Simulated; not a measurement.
## Sg: atomic calculation

System: atomic seaborgium (Sg) in the configuration [Rn] 5f14 6d3.75 7s2 7d0.25 (6d: 3.75 up, 0 down, 7d: 0.25 up, 0 down).
Method: scalar-relativistic Kohn-Sham, LDA (Slater exchange, Perdew-Wang correlation), spin-polarised, spherical densities, point nucleus (the in-house radial solver).

Output:
```
1s      1   1.0000       -6115.61085183
2s      1   1.0000       -1212.34762110
2p      1   3.0000        -940.57876513
3s      1   1.0000        -319.49705082
3p      1   3.0000        -246.46996026
3d      1   5.0000        -197.72410161
4s      1   1.0000         -88.15391937
4p      1   3.0000         -64.51208598
4d      1   5.0000         -45.94964737
4f      1   7.0000         -27.91082526
5s      1   1.0000         -21.45667021
5p      1   3.0000         -13.71711945
5d      1   5.0000          -7.15217282
5f      1   7.0000          -1.15590529
6s      1   1.0000          -3.43383165
6p      1   3.0000          -1.56900536
6d      1   3.7500          -0.22283363
7s      1   1.0000          -0.33281332
7d      1   0.2500          -0.01061487
7p      1   0.0000          -0.09069345
6f      1   0.0000          -0.00441453
1s      2   1.0000       -6115.61087514
2s      2   1.0000       -1212.34503289
2p      2   3.0000        -940.57638156
3s      2   1.0000        -319.49600140
3p      2   3.0000        -246.46890002
3d      2   5.0000        -197.72235221
4s      2   1.0000         -88.15179405
4p      2   3.0000         -64.51000630
4d      2   5.0000         -45.94725668
4f      2   7.0000         -27.90861096
5s      2   1.0000         -21.45206559
5p      2   3.0000         -13.71282674
5d      2   5.0000          -7.14723247
5f      2   7.0000          -1.14182624
6s      2   1.0000          -3.40766541
6p      2   3.0000          -1.52011077
6d      2   0.0000          -0.15937895
7s      2   1.0000          -0.27815692
7d      2   0.0000          -0.00938863
7p      2   0.0000          -0.06803518
6f      2   0.0000          -0.00348738
Etot -40514.77521368257
Ekin 51859.659666796026
Encl -106450.55589836743
Eh 14672.258440060294
Exc -596.1374221714643
err 3.1004845843021103e-09
it 18
```

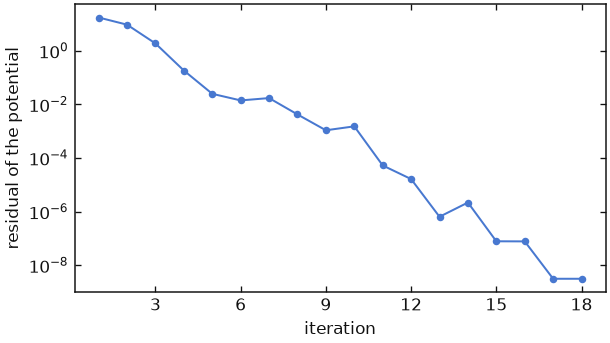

*Convergence: residual of the potential against the iteration.*

The residual comes down, with one marked jump up, by a factor of about 3, at step 14. It goes from 17 to 3.1×10⁻⁹ in 18 steps.

Orbitals:

```tsv
orbital	occupation	energy (eV)	⟨r⟩ (bohr)	outer maximum (bohr)
1s down	1	−166414.2	0.01082	0.00603
1s up	1	−166414.2	0.01082	0.00603
2s up	1	−32989.7	0.04542	0.0380
2s down	1	−32989.6	0.04542	0.0380
2p up	3	−25594.5	0.04467	0.0343
2p down	3	−25594.4	0.04467	0.0343
3s up	1	−8694.0	0.1181	0.109
3s down	1	−8693.9	0.1181	0.109
3p up	3	−6706.8	0.1263	0.116
3p down	3	−6706.8	0.1263	0.116
3d up	5	−5380.3	0.1160	0.0958
3d down	5	−5380.3	0.1160	0.0958
4s up	1	−2398.8	0.2525	0.242
4s down	1	−2398.7	0.2525	0.242
4p up	3	−1755.5	0.2798	0.267
4p down	3	−1755.4	0.2798	0.267
4d up	5	−1250.4	0.2888	0.269
4d down	5	−1250.3	0.2888	0.269
4f up	7	−759.492	0.2763	0.228
4f down	7	−759.432	0.2763	0.228
5s up	1	−583.866	0.5043	0.486
5s down	1	−583.740	0.5043	0.486
5p up	3	−373.262	0.5793	0.552
5p down	3	−373.145	0.5793	0.552
5d up	5	−194.621	0.6618	0.610
5d down	5	−194.486	0.6616	0.610
6s up	1	−93.439	1.079	0.995
6s down	1	−92.727	1.075	0.994
6p up	3	−42.695	1.375	1.22
6p down	3	−41.364	1.365	1.21
5f up	7	−31.454	0.8659	0.704
5f down	7	−31.071	0.8604	0.704
7s up	1	−9.056	2.880	2.48
7s down	1	−7.569	2.997	2.52
6d up	3.75	−6.064	2.268	1.74
6d down	0	−4.337	2.364	1.73
7p up	0	−2.468	4.477	3.67
7p down	0	−1.851	4.932	3.94
7d up	0.25	−0.289	22.62	21.4
7d down	0	−0.255	23.17	21.8
6f up	0	−0.120	27.93	25.8
6f down	0	−0.095	28.77	26.5
```

Slater integrals of the outer shells (hartree):

| integral | value |
| --- | --- |
| F0(7d,7d) | 0.0399 |
| F2(7d,7d) | 0.0231 |
| F4(7d,7d) | 0.0157 |
| F0(7d,6d) | 0.0492 |
| F2(7d,6d) | 0.0012 |
| F4(7d,6d) | 0.0002 |
| G0(7d,6d) | 0.0001 |
| G2(7d,6d) | 0.0001 |
| G4(7d,6d) | 0.0001 |
| F0(7d,7s) | 0.0492 |
| G2(7d,7s) | 0.0001 |
| F0(7d,5f) | 0.0493 |
| F2(7d,5f) | 0.0002 |
| F4(7d,5f) | 0.0000 |
| G1(7d,5f) | 0.0000 |
| G3(7d,5f) | 0.0000 |
| G5(7d,5f) | 0.0000 |
| F0(7d,7p) | 0.0491 |
| F2(7d,7p) | 0.0041 |
| G1(7d,7p) | 0.0008 |

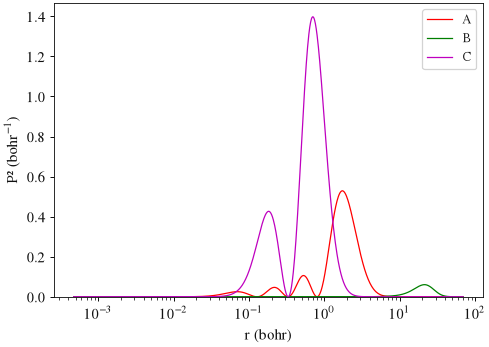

*The radial probability densities P² of 5f up, 7d up and 6d up.*

A is 6d up; B is 7d up; C is 5f up. 5f up: outer maximum at 0.704 bohr, ⟨r⟩ = 0.866 bohr, 1 node, eigenvalue −31.5 eV; 6d up: outer maximum at 1.74 bohr, ⟨r⟩ = 2.27 bohr, 3 nodes, eigenvalue −6.06 eV; 7d up: outer maximum at 21.4 bohr, ⟨r⟩ = 22.6 bohr, 4 nodes, eigenvalue −0.289 eV.

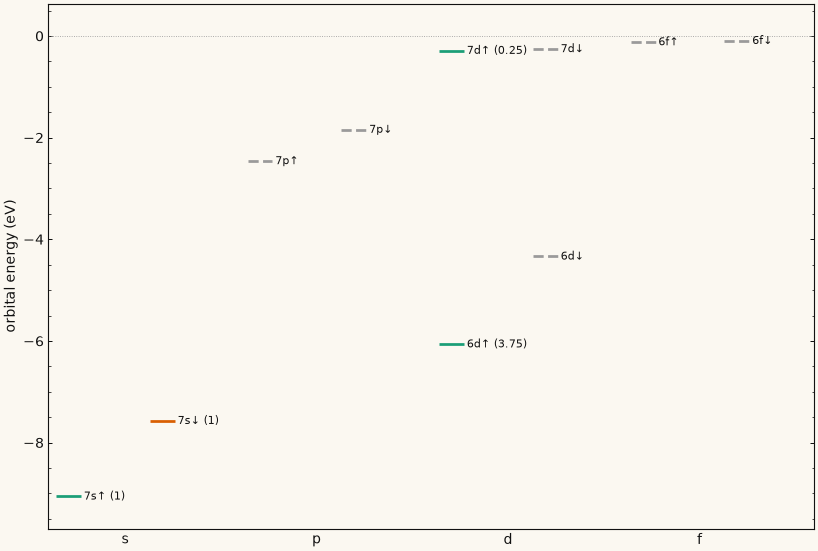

*The outer levels are drawn by angular momentum (occupations in brackets, up spins at the left of each column and down spins at the right, empty levels dashed).*

The highest occupied level is 7d up at −0.289 eV. From the top down the occupied levels run 7d up (−0.289 eV), 6d up (−6.06 eV), 7s down (−7.57 eV), 7s up (−9.06 eV). The lowest empty level drawn is 6d down at −4.34 eV. The largest exchange splitting (down less up) among the shells drawn in both spins is that of 6d, 1.73 eV. The order isn't aufbau: the empty 6d down, 7p up and 7p down levels lie under the highest occupied one.

Input file:
```
Z 106
configuration [Rn] 5f14 6d3.75 7s2 7d0.25 7p0 6f0
relativity scalar-relativistic
functional lda,pw
spin polarised
nucleus point
c 137.035999084
```

Energies in input and log are in hartree, lengths in bohr.

Launched within a batch (the task file carries these settings):
```bash
python <driver script> task.json out
```

Summary:

| quantity | value |
| --- | --- |
| outcome | converged |
| total energy | −40514.7752 hartree |
| kinetic energy | 51859.6597 hartree |
| electron–nucleus energy | −106450.5559 hartree |
| Hartree energy | 14672.2584 hartree |
| exchange–correlation energy | −596.137422 hartree |
| radius at density 0.001 e/bohr³ | 4.68 bohr |
| SCF iterations | 18 |
| hardware | 1 thread of Arm Neoverse N1, 77 GiB of memory available, shared host |
| wall time | 0.74 s |
